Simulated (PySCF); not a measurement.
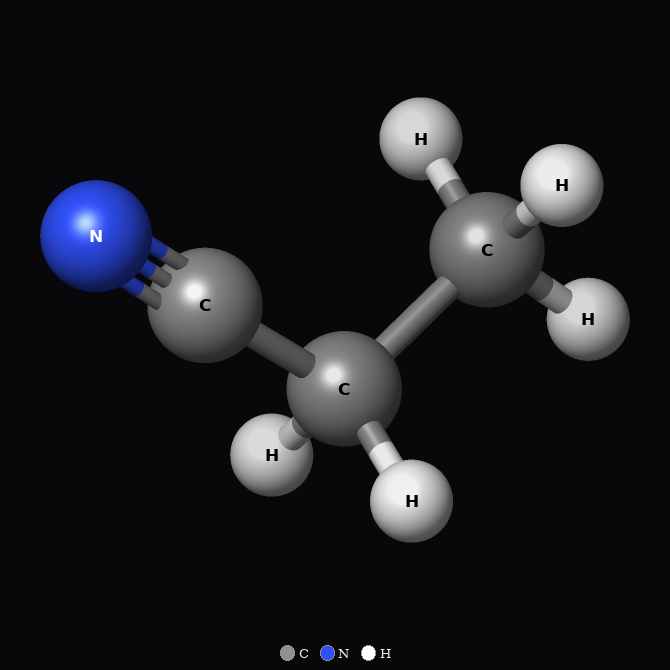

The computed structure is the end point of a PBE0-D3(BJ)/def2-SVP optimisation. No frequency run is at hand to confirm it as a minimum. Level of theory: B3LYP/def2-SVPD in acetone (IEF-PCM) (PySCF 2.14.0). Excitations: vertical, linear response.

### Estimate the dipole moment.

5.26 D.

### Estimate the HOMO energy (Kohn–Sham orbital).

−9.18 eV.

### Give the brightest of the 6 lowest singlets at this level.

8.84 eV.

### Give the lowest vertical singlet excitation at this level.

7.73 eV.

Cost: the TDDFT B3LYP/def2-SVPD run behind this (9 atoms in its input) took 6 s on one thread (processor not recorded).
